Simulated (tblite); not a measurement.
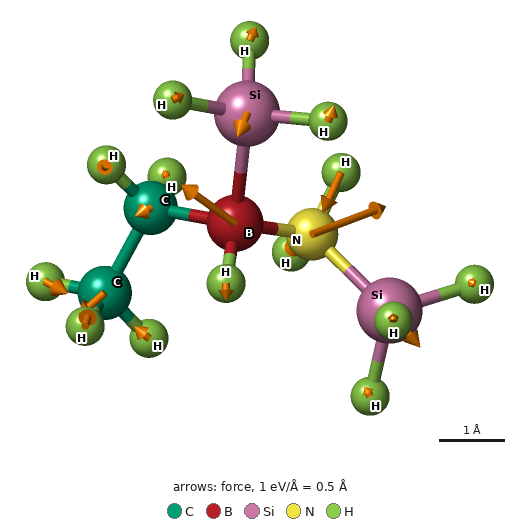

Starting geometry of C2H14BNSi2 with the computed forces as orange arrows. Style: ball-and-stick. Shown at a tilt.

Theory: GFN2-xTB geometry optimisation, gas phase (tblite 0.8.0). 

Is this structure relaxed? If not, where do the atoms go?

It isn't relaxed: the largest force vector, on the N atom, is 3.24 eV/Å. The final displacements have little in common with the starting forces (cosine between the two patterns 0.13). The energy falls by 16.5 kcal/mol in 203 geometry steps. The atom that moves furthest after the best rigid fit is an H atom (1.51 Å). By element the largest moves are H 1.51 Å, C 0.40 Å, N 0.29 Å, Si 0.26 Å, B 0.26 Å. Near-neighbour distances that change, for instance: B–N 1.508 → 1.691 Å, H–N 1.057 → 1.016 Å, C–H 1.123 → 1.090 Å, H–Si 1.458 → 1.489 Å. Bond angles that change, for instance: B–Si–H 106.3° → 116.8°, H–Si–H 111.9° → 101.4°, B–N–H 110.4° → 101.8°. Among other motions, groups turn about N–Si by about 30°, B–N by about 25°, B–C by about 25°.

The GFN2-xTB geometry optimisation behind this (20 atoms in its input) took 4.7 s of wall time on one thread of Intel Xeon at 2.5 GHz, with a peak memory of 0.18 GiB. The host was shared, so the time is rough.
